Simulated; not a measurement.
**Mn₃GeO₄: single-point calculation**

System: Mn₃GeO₄ (P-43m, 8 atoms in the cell).
Method: DFT PBE, scalar-relativistic, plane waves, PAW, spin-polarised.

The structure was made by swapping elements on the sites of another compound; it need not be a known phase. It belongs to a series of runs on one base structure; here: VCu3S4 type (P-43m, No. 215). Figures and captions count atoms from 1; the log counts them from 0 in places.

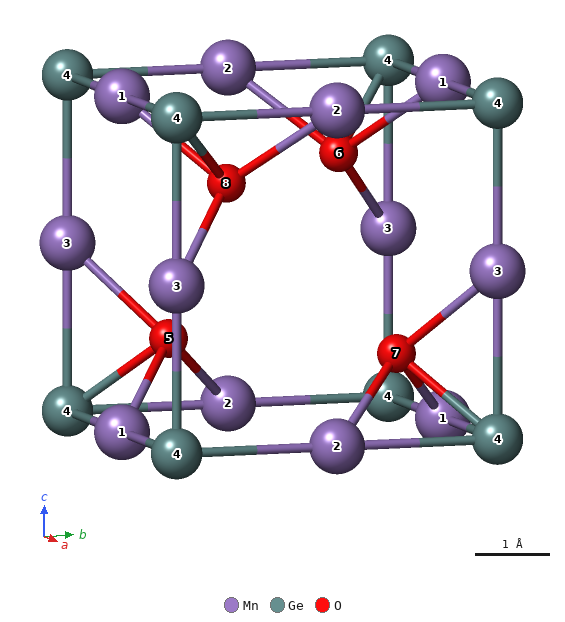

Figure 1. The input geometry (ball-and-stick view of the cell of the calculation, seen slightly off an axis; atoms are numbered from 1 in the order of the input). An atom can appear more than once, as a periodic image.

**Input**
```yaml
crystal:
  lattice:
    - [4.641511258, 0.0, 0.0]
    - [0.0, 4.641511258, 0.0]
    - [0.0, 0.0, 4.641511258]
  atoms:
    - { symbol: Mn, position: [0.5, 0.0, 0.0], spin: 4.0 }
    - { symbol: Mn, position: [0.0, 0.5, 0.0], spin: 4.0 }
    - { symbol: Mn, position: [0.0, 0.0, 0.5], spin: 4.0 }
    - { symbol: Ge, position: [0.0, 0.0, 0.0] }
    - { symbol: O, position: [0.235, 0.235, 0.235] }
    - { symbol: O, position: [0.235, 0.765, 0.765] }
    - { symbol: O, position: [0.765, 0.765, 0.235] }
    - { symbol: O, position: [0.765, 0.235, 0.765] }
basis:
  ecutwfc: 420
kpoints:
  mp_grid: { grid: [4, 4, 4] }
hamiltonian:
  xc: pbe
scf:
  occupations: { method: gaussian, width: 0.1 }
  lower_state_search: "off"
output:
  forces: true
  stress: true
  eigenvalues: true
  populations: true
magnetization:
  spin_polarized: true
```

Run on 1 thread of Arm Neoverse V1, 24 GiB of memory available, shared host.

Launched with:
```bash
dft run input.yaml --threads 1 --pin off --max-ram 2560MiB --backend cpu --events-out ev --progress --plain --runs-dir out
```

**What the program printed**
```
Engine: dft, aarch64-unknown-linux-gnu
Pseudopotentials: kind: paw
Pseudopotential: Mn, paw, valence charge 15, recommended cutoff 420 eV (normal), Mn.paw
Pseudopotential: Ge, paw, valence charge 14, recommended cutoff 420 eV (normal), Ge.paw
Pseudopotential: O, paw, valence charge 6, recommended cutoff 420 eV (normal), O.paw
Functional definition: PBE
  parameter kappa = 0.804
  parameter beta = 0.06672455060314922
  exchange = pbe_x(kappa = kappa, mu = beta*pi^2/3)
  correlation = pbe_c(beta = beta)
Crystal: 8 atoms, lattice volume = 99.995 Å³
Basis set: ecut = 420 eV, 1935 PW (Γ), exchange–correlation on 64×64×64 points (8 copies of the dense FFT grid, shifted against one another)
Bands: 57, of which v1, the nominal top of the filled ones, is band 42 counted from 1 (41 counted from 0)
Symmetry: 24 space group operations
Space group: P-43m (ITA 215), of the structure as read, at distance tolerance 4.6e-5 Å
Magnetic group: BNS 215.70 (UNI 1572), of the structure as read, at distance tolerance 4.6e-5 Å
k-points: 10 of 64 (time reversal used)
Non-local potential: Mn, projectors of the file, l = 0: 3, l = 1: 2, l = 2: 3, l = 3: 1
Non-local potential: Ge, projectors of the file, l = 0: 2, l = 1: 2, l = 2: 3, l = 3: 1
Non-local potential: O, projectors of the file, l = 0: 2, l = 1: 2, l = 2: 1
PAW form: soft (Blöchl's): semilocal exchange-correlation on the pseudo side does not see the compensation charge
PAW one-centre angular grid: Mn, 590 points (default); XC on 64 Gauss nodes
PAW one-centre angular grid: Ge, 590 points (default); XC on 64 Gauss nodes
PAW one-centre angular grid: O, 110 points (default); XC on 64 Gauss nodes
Initial density: superposition of atomic densities (chi_scale 0.1, normalization cell, long waves kept (reshape's long-wave potential 0.08 eV rms))
Starting moments: Σ|m| = 12 μB on 3 of 8 sites
Initial wavefunctions: pseudopotential atomic-orbital guess
Functional: x = pbe(κ = 0.804, μ = 0.2195149727645171), c = pbe(β = 0.06672455060314922)
SCF iter   1: F=—  HF=-18266.937240 eV  |F-HF|=—  |Δ(HF+E_count)|=         —  Δρ=2.32e-1 (↑1.13e-1 ↓2.32e-1)  dr2=1.16e2  dr2_m=4.11e0  M=8.244 μB ∫|m|=8.248 μB  β_m=0.30  ethr=3.10e-3  ⟨swp⟩=6.0  Hψ=4248  notcnv=0  defer=4
preconditioner: auto → Kerker (q_TF=auto, 2.645 Å⁻¹)  [metal: Δε(μ)=0.009 eV  Ē_g=14.156 eV  σ=0.100 eV  W_gap=0.05  n_scr=26 (ndim 8)  ℏωp=28.5 eV  f_vac=0.070  D(μ)=8.74/eV (n_scr^D=92)]
spin=Collinear: Kerker preconditioning applied to the charge; magnetization (m = ρ↑ − ρ↓) channel mixes plain (no charge-response kernel on spin).
SCF iter   2: F=—  HF=-18253.334367 eV  |F-HF|=—  |Δ(HF+E_count)|=    1.36e1  Δρ=4.15e-2 (↑4.15e-2 ↓3.41e-2)  dr2=4.37e0  dr2_m=2.53e-1  M=12.522 μB ∫|m|=12.588 μB  β_m=0.30  ethr=3.10e-3  ⟨swp⟩=4.0  Hψ=2797  notcnv=0  defer=103
Mixer restart at iter 2: flushing history
spin-set hold released at iteration 2 (the charge has settled, or the pull on large starting moments outlasts its swing): the magnetisation degrees of freedom join the quasi-Newton model from the next iteration; the mixer history was flushed
SCF iter   3: F=—  HF=-18252.728293 eV  |F-HF|=—  |Δ(HF+E_count)|=   6.06e-1  Δρ=3.02e-2 (↑3.02e-2 ↓1.94e-2)  dr2=2.60e0  dr2_m=2.32e-1  M=12.703 μB ∫|m|=12.770 μB  β_m=0.43  ethr=3.10e-3  ⟨swp⟩=3.0  Hψ=1816  notcnv=0  defer=82
SCF iter   4: F=—  HF=-18252.402062 eV  |F-HF|=—  |Δ(HF+E_count)|=   3.26e-1  Δρ=1.62e-2 (↑1.62e-2 ↓1.54e-2)  dr2=1.21e0  dr2_m=6.18e-2  M=12.776 μB ∫|m|=12.846 μB  β_m=0.62  ethr=3.10e-3  ⟨swp⟩=2.0  Hψ=1515  notcnv=0  defer=91
SCF iter   5: F=—  HF=-18252.230294 eV  |F-HF|=—  |Δ(HF+E_count)|=   1.72e-1  Δρ=7.50e-3 (↑6.44e-3 ↓7.50e-3)  dr2=3.26e-1  dr2_m=1.67e-2  M=13.133 μB ∫|m|=13.197 μB  β_m=0.81  ethr=1.45e-3  ⟨swp⟩=2.6  Hψ=1747  notcnv=0  defer=92
SCF iter   6: F=—  HF=-18252.180511 eV  |F-HF|=—  |Δ(HF+E_count)|=   4.98e-2  Δρ=3.28e-3 (↑3.00e-3 ↓3.28e-3)  dr2=5.82e-2  dr2_m=4.47e-4  M=13.414 μB ∫|m|=13.461 μB  β_m=0.80  ethr=3.93e-4  ⟨swp⟩=2.1  Hψ=1674  notcnv=0  defer=92
SCF iter   7: F=—  HF=-18252.189003 eV  |F-HF|=—  |Δ(HF+E_count)|=   8.49e-3  Δρ=5.19e-3 (↑5.19e-3 ↓2.22e-3)  dr2=4.64e-2  dr2_m=4.30e-3  M=13.601 μB ∫|m|=13.637 μB  β_m=0.90  ethr=7.01e-5  ⟨swp⟩=2.0  Hψ=1869  notcnv=0  defer=92
SCF iter   8: F=—  HF=-18252.192255 eV  |F-HF|=—  |Δ(HF+E_count)|=   3.25e-3  Δρ=1.19e-3 (↑1.05e-3 ↓1.19e-3)  dr2=4.29e-3  dr2_m=1.38e-4  M=13.669 μB ∫|m|=13.699 μB  β_m=0.79  ethr=5.59e-5  ⟨swp⟩=2.0  Hψ=1823  notcnv=0  defer=92
SCF iter   9: F=—  HF=-18252.192152 eV  |F-HF|=—  |Δ(HF+E_count)|=   1.02e-4  Δρ=8.44e-4 (↑8.44e-4 ↓5.88e-4)  dr2=7.52e-4  dr2_m=3.09e-4  M=13.663 μB ∫|m|=13.693 μB  β_m=0.90  ethr=5.17e-6  ⟨swp⟩=2.3  Hψ=1783  notcnv=0  defer=83
SCF iter  10: F=—  HF=-18252.192814 eV  |F-HF|=—  |Δ(HF+E_count)|=   6.62e-4  Δρ=5.00e-4 (↑5.00e-4 ↓2.64e-4)  dr2=4.81e-4  dr2_m=5.30e-5  M=13.644 μB ∫|m|=13.675 μB  β_m=0.95  ethr=9.06e-7  ⟨swp⟩=2.0  Hψ=1589  notcnv=0  defer=83
SCF iter  11: F=—  HF=-18252.193121 eV  |F-HF|=—  |Δ(HF+E_count)|=   3.07e-4  Δρ=1.34e-4 (↑1.11e-4 ↓1.34e-4)  dr2=4.12e-5  dr2_m=3.61e-6  M=13.640 μB ∫|m|=13.670 μB  β_m=0.97  ethr=5.79e-7  ⟨swp⟩=2.0  Hψ=1652  notcnv=0  defer=83
SCF iter  12: F=—  HF=-18252.193184 eV  |F-HF|=—  |Δ(HF+E_count)|=   6.28e-5  Δρ=1.21e-4 (↑1.21e-4 ↓7.81e-5)  dr2=2.30e-5  dr2_m=3.35e-6  M=13.636 μB ∫|m|=13.667 μB  β_m=0.99  ethr=4.96e-8  ⟨swp⟩=2.0  Hψ=1531  notcnv=0  defer=83
SCF iter  13: F=—  HF=-18252.193191 eV  |F-HF|=—  |Δ(HF+E_count)|=   7.49e-6  Δρ=6.23e-5 (↑6.23e-5 ↓2.71e-5)  dr2=3.50e-6  dr2_m=1.05e-6  M=13.633 μB ∫|m|=13.664 μB  β_m=0.99  ethr=2.78e-8  ⟨swp⟩=2.0  Hψ=1379  notcnv=0  defer=83
SCF iter  14: F=—  HF=-18252.193193 eV  |F-HF|=—  |Δ(HF+E_count)|=   1.57e-6  Δρ=1.45e-5 (↑1.45e-5 ↓7.09e-6)  dr2=1.16e-7  dr2_m=8.62e-8  M=13.631 μB ∫|m|=13.662 μB  β_m=1.00  ethr=4.22e-9  ⟨swp⟩=2.5  Hψ=1788  notcnv=0  defer=83
SCF iter  15: F=-18252.193193 eV  HF=-18252.193193 eV  |F-HF|=6.74e-9  |Δ(HF+E_count)|=   1.06e-7  Δρ=4.12e-6 (↑4.12e-6 ↓2.88e-6)  dr2=1.85e-8  dr2_m=6.89e-9  M=13.630 μB ∫|m|=13.662 μB  ethr=1.20e-10  ⟨swp⟩=11.3  Hψ=4769  notcnv=0
SCF 1 converged in 15 iterations: F = -18252.193193 eV  dr2 = 1.85e-8
  greatest PAW one-centre occupation: 1.005 electrons in one spin orbital (limit 2), on the Mn atom at site 2 (counted from 0), in its partial waves of l = 1
```

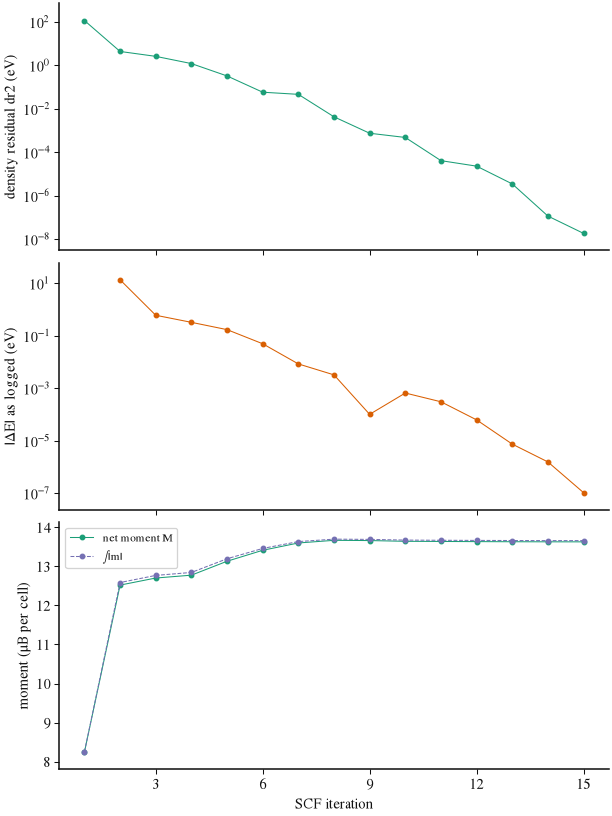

Figure 2. Convergence of the self-consistent field: density residual dr2, size of the energy change and magnetic moment against the SCF iteration. The residual falls at every step. The net moment goes from 8.2 to 13.6 μB per cell.

```
SCF converged after 15 iterations
Magnetization: 13.6304 μB (48.3152 up, 34.6848 down)
Absolute magnetization: 13.6684 μB (∫|ρ↑−ρ↓|, with the PAW one-centre terms)
Spin contamination: 0.1072 ħ² per cell (⟨S²⟩ above its minimum at these occupations)
Per-site moments (μB) at R_I (Å): [(3.4504185816351596, 0.8138275595306175), (3.4504185816351574, 0.8138275595306175), (3.4504185816351582, 0.8138275595306176), (0.002191403292341731, 0.7793128739749443), (0.25417556395234525, 0.7793128739749443), (0.25417556395234553, 0.7793128739749444), (0.25417556395234564, 0.7793128739749444), (0.25417556395234564, 0.7793128739749444)]
Free energy (F): -18252.193193 eV
Harris-Foulkes:  -18252.193193 eV  (|F-HF|=6.74e-9)
Internal energy: -18252.151585 eV  (E = F + TS)
E sigma→0 (E₀):  -18252.172389 eV
Entropy (-TS):   -0.041608 eV (-5.201 meV/atom)
Fermi energy:    11.045055 eV
--- Per-component energies (eV) ---
  E_band       = -1052.044971
  E_kinetic    = 1741.030645
  E_local      = -12448.344033  (includes V_loc(G=0)·N_el)
  E_nonlocal   = 1376.843324
  E_hartree    = 5270.569964
  E_xc         = -711.904885
  E_vxc        = -878.206264  (∫ρ·V_xc dr)
  E_paw        = -6574.801341  (= ΣΔE_a)
  E_vpaw       = -1384.525522  (= ΣTr[D̂ρ^β])
  E_aug_tail   = 0.009965  (compensation charges beyond the density's cutoff)
  E_ewald      = -6905.555224
  E_smearing   = -0.041608  (= −TS)
  E_closure    = -0.000000  (closes the sum)
  Σ components = -18252.193193   (vs F -18252.193193, Δ=0.00e0)
--- Forces (eV/Å), atoms counted from 1 ---
  atom   1  Mn     0.00000000    -0.00000000    -0.00000000
  atom   2  Mn     0.00000000     0.00000000     0.00000000
  atom   3  Mn     0.00000000     0.00000000    -0.00000000
  atom   4  Ge     0.00000000     0.00000000     0.00000000
  atom   5  O      1.40489473     1.40489473     1.40489473
  atom   6  O      1.40489473    -1.40489473    -1.40489473
  atom   7  O     -1.40489473    -1.40489473     1.40489473
  atom   8  O     -1.40489473     1.40489473    -1.40489473
  max |Σ_I F_I| component: 6.66e-16 eV/Å
--- Stress (GPa, compression-positive) ---
       40.076562       0.000000      -0.000000
        0.000000      40.076562      -0.000000
       -0.000000      -0.000000      40.076562
  P = ⅓ Tr σ = 40.0766 GPa (400.766 kbar)
--- Band table (eV; the first three rows and the last of 20) ---
  k-point 0 ↑: bands = ["-70.2806", "-70.2758", "-70.2758", "-39.2674", "-39.2674", "-39.2674", "-39.0173", "-39.0173", "-39.0173", "-39.0121", "-39.0121", "-39.0121", "-15.7898", "-15.7898", "-15.7898", "-15.7264", "-15.7264", "-11.0404", "-9.5112", "-9.5112", "-9.5112", "-0.4945", "3.3892", "3.3892", "3.6609", "3.6609", "3.6609", "4.5535", "4.5535", "4.5535", "4.8074", "4.8074", "4.8074", "7.9440", "7.9440", "7.9440", "7.9802", "7.9802", "8.9541", "8.9756", "8.9756", "9.0978", "9.5499", "9.5499", "9.5499", "9.6948", "11.1892", "11.1892", "11.1892", "14.2127", "14.2127", "14.2127", "15.6817", "19.4340", "19.4340", "19.4618", "19.4618"]
  k-point 1 ↑: bands = ["-70.2800", "-70.2764", "-70.2759", "-39.2682", "-39.2670", "-39.2670", "-39.0182", "-39.0175", "-39.0175", "-39.0123", "-39.0123", "-39.0121", "-15.7907", "-15.7877", "-15.7877", "-15.7263", "-15.7151", "-10.9312", "-9.6252", "-9.5145", "-9.5145", "-0.3415", "2.9921", "3.5923", "3.6304", "3.6304", "3.7554", "4.0866", "4.5509", "4.5509", "4.6027", "4.7334", "4.7334", "8.0063", "8.0123", "8.1277", "8.1277", "8.3574", "8.6282", "8.9639", "9.0955", "9.6131", "9.6131", "9.6980", "9.8048", "9.8374", "10.9594", "10.9847", "10.9847", "13.5457", "14.6216", "14.6216", "16.0153", "18.9596", "19.2826", "19.2826", "19.4816"]
  k-point 2 ↑: bands = ["-70.2790", "-70.2774", "-70.2758", "-39.2690", "-39.2666", "-39.2666", "-39.0191", "-39.0177", "-39.0177", "-39.0125", "-39.0125", "-39.0122", "-15.7914", "-15.7856", "-15.7856", "-15.7263", "-15.7042", "-10.7978", "-9.7635", "-9.5178", "-9.5178", "-0.1620", "2.6788", "3.5996", "3.5996", "3.6769", "3.7706", "4.0624", "4.1288", "4.6026", "4.6026", "4.6111", "4.6111", "8.0491", "8.2752", "8.3099", "8.3099", "8.3892", "8.3900", "8.9662", "9.1623", "9.7186", "9.7186", "10.0090", "10.1975", "10.3382", "10.7491", "10.7491", "10.7693", "12.7588", "15.0722", "15.0722", "16.1287", "18.9203", "19.0878", "19.0878", "19.6278"]
  k-point 9 ↓: bands = ["-65.9825", "-65.9825", "-65.9825", "-35.2157", "-35.1404", "-35.1404", "-34.7938", "-34.7938", "-34.7938", "-34.7553", "-34.7553", "-34.7553", "-15.7708", "-15.7708", "-15.7708", "-15.6656", "-15.6656", "-9.9370", "-9.2312", "-9.2312", "-9.2312", "0.4149", "3.0185", "3.0185", "3.0185", "5.1258", "5.1258", "5.1258", "5.5542", "5.5542", "5.5542", "5.6081", "5.6081", "11.3828", "11.3828", "11.3828", "11.4466", "11.9708", "11.9708", "11.9708", "12.7023", "12.7321", "12.7321", "12.7321", "13.4257", "13.4257", "14.0612", "14.0612", "14.0612", "16.0246", "16.0246", "16.0246", "17.7350", "17.7350", "17.7350", "18.4376", "21.8551"]
--- Löwdin populations: 8 sites ---
  site symbol       q [e]    m [muB]
     0     Mn     13.9772     4.0557
     1     Mn     13.9772     4.0557
     2     Mn     13.9772     4.0557
     3     Ge     13.3339    -0.0748
     4      O      6.7950     0.3486
     5      O      6.7950     0.3486
     6      O      6.7950     0.3486
     7      O      6.7950     0.3486
  spilling = 0.006684 (of n_electrons = 83.000000)
```

**File populations.tsv**
```
# site	symbol	l	j	q_up	q_dn
# orbitals = lowdin
# n_electrons = 83.000000
# spilling = 0.006684
0	Mn	0_3S	-	0.998641	0.998732
0	Mn	0_4S	-	0.216774	0.171219
0	Mn	1_3P	-	2.996573	2.994588
0	Mn	2_3D	-	4.804462	0.796164
1	Mn	0_3S	-	0.998641	0.998732
1	Mn	0_4S	-	0.216774	0.171219
1	Mn	1_3P	-	2.996573	2.994588
1	Mn	2_3D	-	4.804462	0.796164
2	Mn	0_3S	-	0.998641	0.998732
2	Mn	0_4S	-	0.216774	0.171219
2	Mn	1_3P	-	2.996573	2.994588
2	Mn	2_3D	-	4.804462	0.796164
3	Ge	0_4S	-	0.582703	0.550030
3	Ge	1_4P	-	1.048456	1.158873
3	Ge	2_3D	-	4.998395	4.995403
4	O	0_2S	-	0.920369	0.889318
4	O	1_2P	-	2.651425	2.333872
5	O	0_2S	-	0.920369	0.889318
5	O	1_2P	-	2.651425	2.333872
6	O	0_2S	-	0.920369	0.889318
6	O	1_2P	-	2.651425	2.333872
7	O	0_2S	-	0.920369	0.889318
7	O	1_2P	-	2.651425	2.333872
```

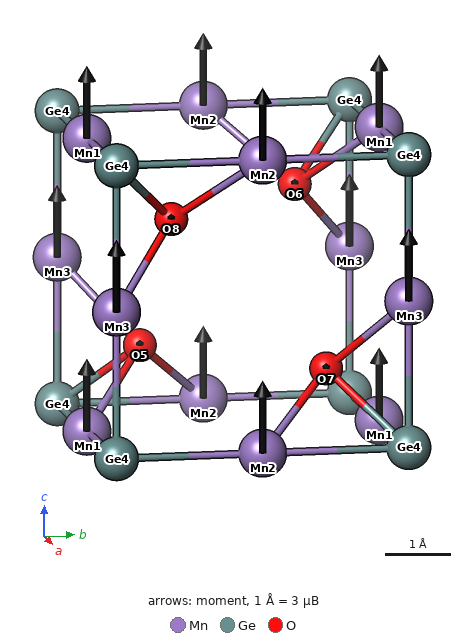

Figure 3. Magnetic moments of the sites as black arrows (ball-and-stick view of the cell of the calculation, seen slightly off an axis; atoms are numbered from 1 in the order of the input); small moments hardly show. The run is collinear, so the axis drawn is arbitrary. Site moments: all 3 Mn atoms (3.45 μB); all 4 O atoms (0.25 μB). They are counted near the atoms and needn't add up to the moment of the cell.

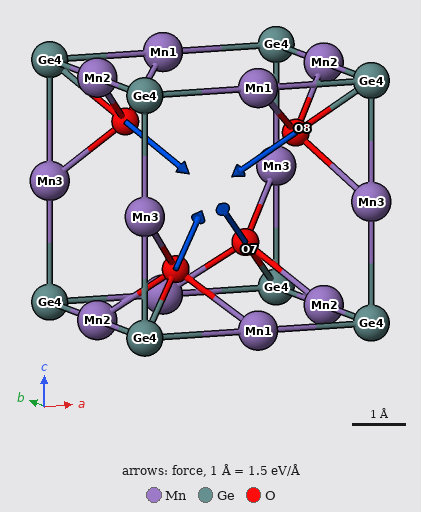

Figure 4. Forces on the atoms as blue arrows (ball-and-stick view of the cell of the calculation, seen slightly off an axis; atoms are numbered from 1 in the order of the input). The largest act on all 4 O atoms (2.43 eV/Å). The geometry is not a stationary point of this energy.

**Key numbers**

```json
{"quantity": "outcome", "value": "converged"}
{"quantity": "space group (tolerance 0.01 Å)", "value": "P-43m (215)"}
{"quantity": "electrons treated", "value": "83"}
{"quantity": "free energy", "value": "−18252.1932 eV"}
{"quantity": "Fermi energy", "value": "11.045 eV"}
{"quantity": "gap on the k-point mesh", "value": "none (metallic)"}
{"quantity": "net moment of the cell", "value": "13.63 μB"}
{"quantity": "integrated absolute moment", "value": "13.67 μB"}
{"quantity": "pressure", "value": "40.08 GPa"}
{"quantity": "largest force (length of the vector)", "value": "2.433 eV/Å"}
{"quantity": "wall time", "value": "18 s"}
{"quantity": "peak memory", "value": "0.39 GiB"}
```

**Notes**

The cell is under a pressure of 40 GPa at this level, so it is not at its equilibrium volume.
